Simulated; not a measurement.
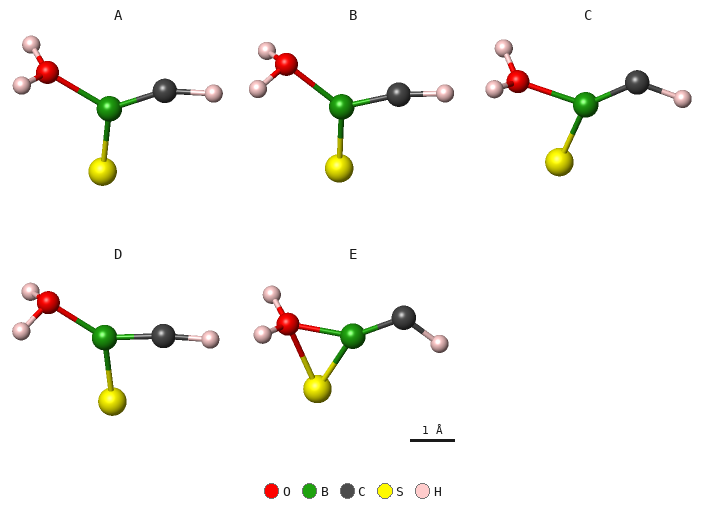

5 geometries from one relaxation of CH₃BOS, in shuffled order. The picture is a ball-and-stick view, seen at a tilt.

It is one of the separated reactants of a reaction.

Computed with an electronic-structure code, RKS PBE-D4/def2-SVP. (force threshold 0.03 eV/Å; at most 250 steps)

**Put them in the order of the run, from the start to the converged end.**

E, C, A, B, D. They are steps 0, 2, 4, 6, 13, at +120.2 kcal/mol, +43.0 kcal/mol, +11.4 kcal/mol, +2.35 kcal/mol relative to the last. The atom that moves furthest after the best rigid fit is the S atom (0.75 Å). Largest moves by element: S 0.75 Å, O 0.61 Å, C 0.53 Å, B 0.32 Å, H 0.18 Å. Among the contacts that change: O–S 1.888 → 3.028 Å, C–S 2.966 → 2.276 Å, B–O 1.522 → 1.568 Å, B–C 1.339 → 1.380 Å. Among the angles between lasting bonds that change: O–B–S 69.7° → 129.5°, B–C–H 113.7° → 172.0°, C–B–S 145.6° → 91.3°. Over 13 geometry steps the energy falls by 120.2 kcal/mol. The largest force component goes from 5.3 to 0.022 eV/Å.

Timing: the run behind this (7 atoms in its input) took 20 s of wall time on 2 threads of Arm Neoverse V2. Launch command: `dft run in.yaml --threads 2 --pin off --events-out ev --progress --plain --max-ram 4352MiB`. The host was shared, so the time is rough. The program was a development build.
